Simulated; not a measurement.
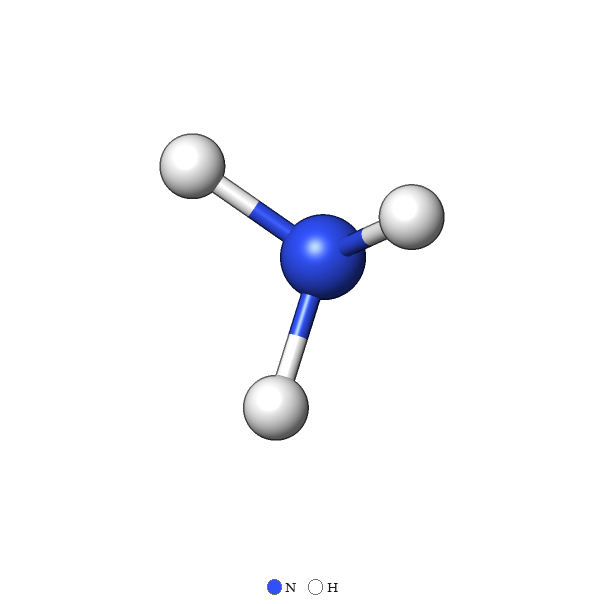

Harmonic vibrations computed with RKS PBE0-D4/def2-TZVP at a stationary point of the same level.

**How many imaginary frequencies does it have?**

A minimum: no imaginary frequency, and the lowest mode lies at 1030 cm⁻¹.

**List the wavenumbers.**

6 modes: 1030, 1669, 1669, 3502, 3632, 3632 cm⁻¹.

The PBE0-D4/def2-TZVP vibrational analysis behind this (4 atoms in its input) needed 2.1 s of wall time on 8 threads of Arm Neoverse V2. The host was shared with other jobs. The program was a development build.
